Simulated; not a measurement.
System: SiC214 (cell charge −1, with a compensating background) (cell with a defect).

SiC214 (cell charge −1, with a compensating background) (cell with a defect), 215 atoms, a = 10.71 Å, b = 10.71 Å, c = 10.71 Å, α = 90.00°, β = 90.00°, γ = 90.00°.

Not relaxed (largest force 0.7 eV/Å); PAW files of the earlier set (soft_1); spin-polarised.

Theory: DFT HSE06, scalar-relativistic, plane waves, PAW.

What will maps of the valence pseudo-density and electron localisation function show?

Answer. C–C (1.54 Å): ρ is about 1.7 e/Å³ halfway; the ELF peaks at about 0.95 between the atoms; a shared electron pair.
Si–C (1.98 Å): ρ at the midpoint is about 0.82 e/Å³; the ELF peaks at about 0.95 between the atoms.
C–C (1.55 Å): ρ is about 1.6 e/Å³ halfway; the ELF peaks at about 0.95 between the atoms (a shared electron pair).

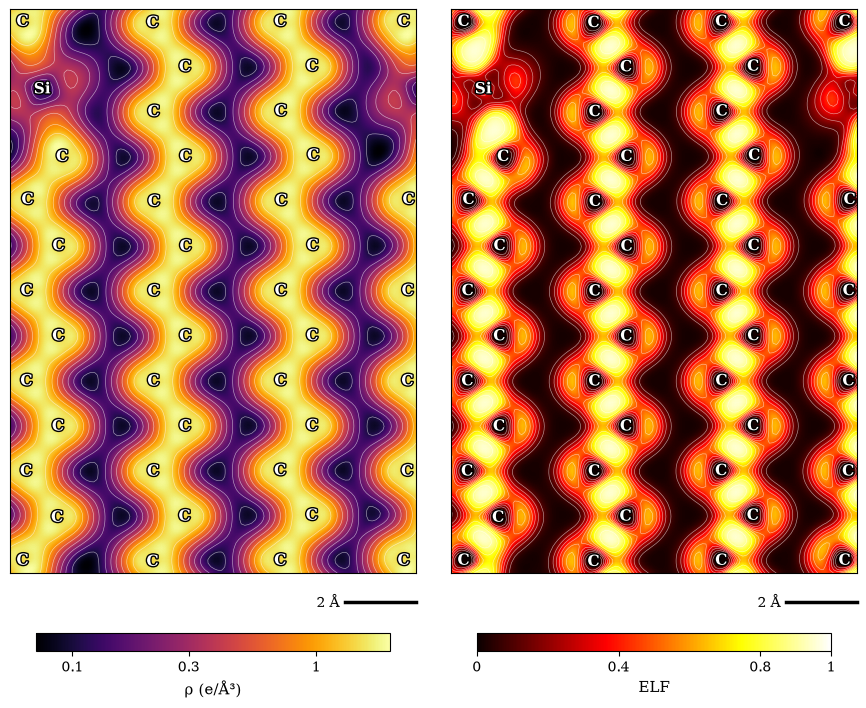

Computed valence pseudo-density and electron localisation function on the (11̄0) plane of the calculation cell, in this order. 

The density is the valence pseudo-density of a PAW calculation; it isn't the true density close to the nuclei.

Time and hardware: the HSE06 single point behind this (215 atoms in its input) took 28 min (wall time) on 8 threads of Intel Xeon 6975P-C (Granite Rapids), with a peak memory of 10 GiB. The host was shared with other jobs. The program was a development build.
